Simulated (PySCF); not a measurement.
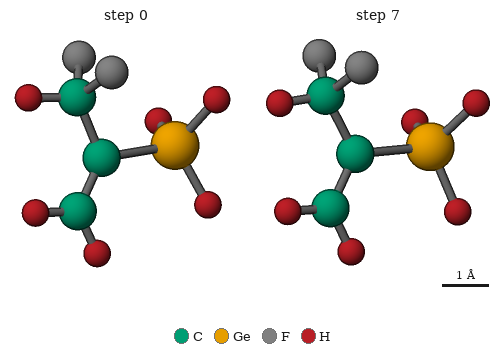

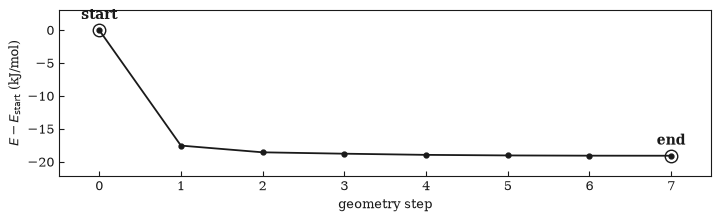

First and last geometry of a relaxation of C$_{3}$H$_{6}$F$_{2}$Ge, with the history of the run. A ball-and-stick model, seen at a tilt.

The start comes from GFN2-xTB. Its atoms were then displaced at random by about 0.01 Å.

All numbers below come from PBE0-D3(BJ)/def2-SVP geometry optimisation, gas phase in PySCF 2.14.0, density-fitted response routines. 

> Read the history and describe the run.

It converged. The energy falls by 19.1 kJ/mol in 7 geometry steps. An F atom moves most after the best rigid fit: 0.26 Å. By element the largest moves are F 0.26 Å, H 0.18 Å, C 0.10 Å, Ge 0.08 Å. Among the contacts that change: Ge–H 1.484 → 1.539 Å, C–H 1.059 → 1.094 Å, Ge–H 1.511 → 1.536 Å, C–H 1.125 → 1.105 Å. Among the angles between lasting bonds that change: Ge–C–C 109.1° → 117.7°, C–C–C 124.5° → 120.0°, C–C–Ge 126.4° → 122.4°.

```
step  E − E(0), kJ/mol
   0              0.00
   1            -17.54
   2            -18.56
   3            -18.77
   4            -18.94
   5            -19.03
   6            -19.07
   7            -19.07
```

Cost: the PBE0-D3(BJ)/def2-SVP geometry optimisation behind this (12 atoms in its input) needed 67 s (wall time) on one thread of Arm Neoverse V1, with a peak memory of 0.52 GiB. The host was shared, so the time is rough.
